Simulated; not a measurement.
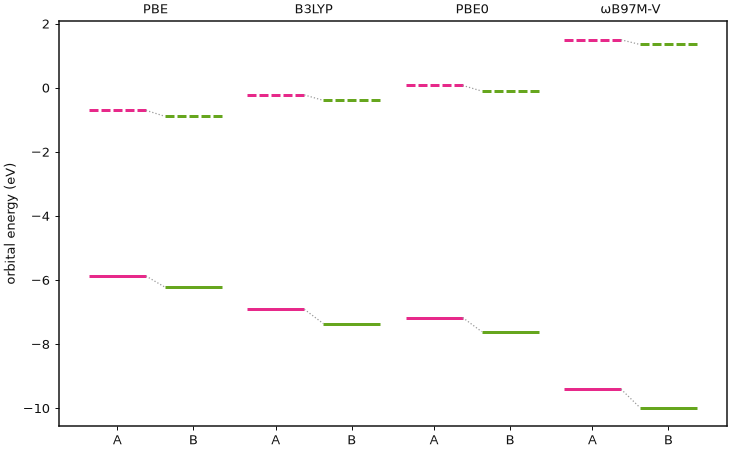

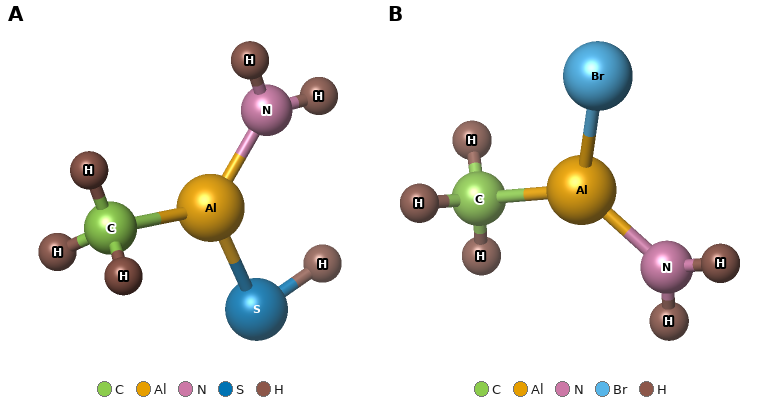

One change: A, CH₆AlNS (SMILES [CH3][Al]([NH2])[SH]), becomes B, CH₅AlBrN (SMILES [CH3][Al]([NH2])[Br]). SH on Al is replaced by Br. HOMO (solid) and LUMO (dashed) computed in def2-TZVPP at PBE0-D4/def2-TZVP geometries, both minima by their frequencies, gas phase. Empty levels above zero depend strongly on the basis.

Q: What does the change do to HOMO and LUMO?

A: PBE: the HOMO falls by 0.35 eV, the LUMO falls by 0.19 eV, and the separation goes from 5.17 to 5.33 eV. B3LYP: the HOMO falls by 0.45 eV, the LUMO falls by 0.17 eV, and the separation goes from 6.69 to 6.97 eV. PBE0: the HOMO falls by 0.44 eV, the LUMO falls by 0.18 eV, and the separation goes from 7.24 to 7.51 eV. ωB97M-V: the HOMO falls by 0.58 eV, the LUMO falls by 0.15 eV, and the separation goes from 10.90 to 11.33 eV.

Q: Do the functionals agree on the effect?

A: They agree on the direction for both levels; the HOMO shift lies between −0.58 and −0.35 eV and the LUMO shift between −0.19 and −0.15 eV, while the separations themselves differ by up to 6.0 eV between functionals.
